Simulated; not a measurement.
**Hf2Pt: one candidate structure**

Aim: relax Hf2Pt from this start, rutile type (P4_2/mnm, No. 136), and see where it ends.

Program: an electronic-structure code. Level of theory: DFT PBE, scalar-relativistic, plane waves, PAW. These are calculated values, not measurements.

## Step 1: Starting point

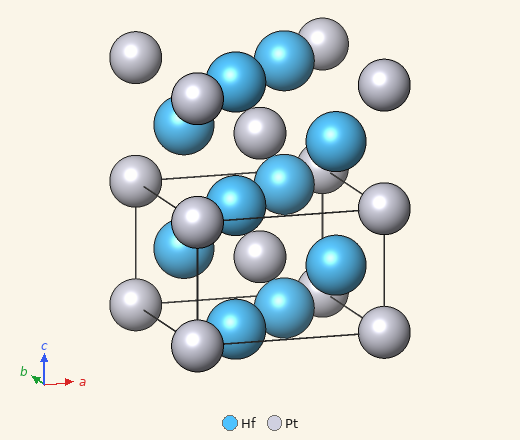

Start, viewed slightly off an axis; hafnium blue, platinum light grey. 1×1×2 cells are drawn. Atoms on the faces are drawn again on the opposite ones.

Structure file:

```xyz
6
Lattice="5.6395 0.0000 0.0000 0.0000 5.6395 0.0000 0.0000 0.0000 3.6324" Properties=species:S:1:pos:R:3 pbc="T T T"
Hf    1.7257    1.7257    0.0000
Hf    1.0941    4.5454    1.8162
Hf    3.9138    3.9138    0.0000
Hf    4.5454    1.0941    1.8162
Pt    0.0000    0.0000    0.0000
Pt    2.8198    2.8198    1.8162
```

## Step 2: Quick check of gap, pressure and forces

Contents of input.yaml:

```yaml
crystal:
  lattice:
    - [5.6395017252, 0.0, 0.0]
    - [0.0, 5.6395017252, 0.0]
    - [0.0, 0.0, 3.6324087081]
  atoms:
    - { symbol: Hf, position: [0.306, 0.306, 0.0] }
    - { symbol: Hf, position: [0.194, 0.806, 0.5] }
    - { symbol: Hf, position: [0.694, 0.694, 0.0] }
    - { symbol: Hf, position: [0.806, 0.194, 0.5] }
    - { symbol: Pt, position: [0.0, 0.0, 0.0] }
    - { symbol: Pt, position: [0.5, 0.5, 0.5] }
basis:
  ecutwfc: 420
kpoints:
  mp_grid: { grid: [4, 4, 6] }
hamiltonian:
  xc: pbe
scf:
  occupations: { method: gaussian, width: 0.1 }
  lower_state_search: "off"
output:
  forces: true
  stress: true
  eigenvalues: true
```

On the command line:

```sh
$ dft run input.yaml --threads 1 --pin off --max-ram 2560MiB --backend cpu --events-out ev --progress --plain --runs-dir out
```

Log, cut to the lines that bear on the results:

```text
Warning: RAYON_NUM_THREADS=1 ignored (pool sized by the plan → 1); use --threads N
[...]
Pseudopotentials: kind: paw
Pseudopotential: Hf, paw, valence charge 26, recommended cutoff 420 eV (normal), Hf.paw
Pseudopotential: Pt, paw, valence charge 18, recommended cutoff 420 eV (normal), Pt.paw
Functional definition: PBE
[...]
Crystal: 6 atoms, lattice volume = 115.525 Å³
Basis set: ecut = 420 eV, 2257 PW (Γ), exchange–correlation on 80×80×50 points (8 copies of the dense FFT grid, shifted against one another)
Bands: 84, of which v1, the nominal top of the filled ones, is band 70 counted from 1 (69 counted from 0)
Symmetry: 16 space group operations
Space group: P42/mnm (ITA 136), of the structure as read, at distance tolerance 4.9e-5 Å
[...]
SCF converged after 9 iterations
Free energy (F): -87927.081806 eV
[...]
E sigma→0 (E₀):  -87927.070841 eV
Entropy (-TS):   -0.021929 eV (-3.655 meV/atom)
Fermi energy:    22.034865 eV
[...]
--- Forces (eV/Å), atoms counted from 1 ---
  atom   1  Hf    -1.74615408    -1.74615408     0.00000000
  atom   2  Hf     1.74615408    -1.74615408     0.00000000
  atom   3  Hf     1.74615408     1.74615408     0.00000000
  atom   4  Hf    -1.74615408     1.74615408     0.00000000
  atom   5  Pt     0.00000000    -0.00000000     0.00000000
  atom   6  Pt     0.00000000     0.00000000     0.00000000
[...]
--- Stress (GPa, compression-positive) ---
       51.827284       0.000000       0.000000
        0.000000      51.827284       0.000000
        0.000000       0.000000      65.660755
  P = ⅓ Tr σ = 56.4384 GPa (564.384 kbar)
--- Band table (eV; the first three rows and the last of 24) ---
[...]
```

Run time: 15 s. Hardware: 1 thread of Intel Xeon Platinum 8375C at 2.90GHz (Ice Lake), shared host; peak memory 0.56 GiB.

The probe gives pressure 56.4 GPa, largest force 2.47 eV/Å, gap on this mesh none (metal). Stress or forces are large, so a loose relaxation on a coarse mesh comes first.

(Continued in part 2 of 3.)
